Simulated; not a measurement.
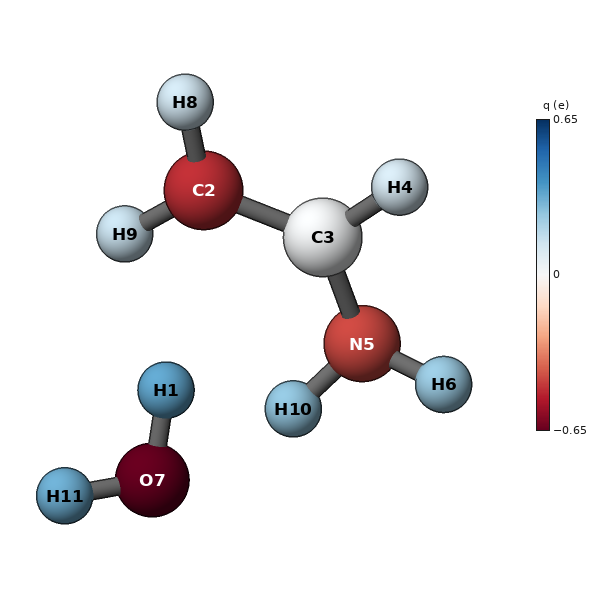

Atoms are coloured by their Mulliken charges. The computed structure is the end point of a PBE0-D4/def2-TZVP optimisation. Method: RKS PBE0-D4/def2-TZVP.

Question: Which atom carries the highest charge (most positive or least negative)?

Answer: H1 (0.34 e).

Question: And the lowest?

Answer: O7 (−0.65 e).

Give the Mulliken charges atom by atom.

```json
{"atom": "H1", "value (e)": "0.34"}
{"atom": "C2", "value (e)": "−0.48"}
{"atom": "C3", "value (e)": "0.01"}
{"atom": "H4", "value (e)": "0.12"}
{"atom": "N5", "value (e)": "−0.43"}
{"atom": "H6", "value (e)": "0.24"}
{"atom": "O7", "value (e)": "−0.65"}
{"atom": "H8", "value (e)": "0.13"}
{"atom": "H9", "value (e)": "0.14"}
{"atom": "H10", "value (e)": "0.25"}
{"atom": "H11", "value (e)": "0.32"}
```

Mulliken values depend strongly on the basis set and can even reverse the polarity of a bond.

The PBE0-D4/def2-TZVP run behind this (11 atoms in its input) took 71 s of wall time on 4 threads (processor not recorded). The program was a development build.
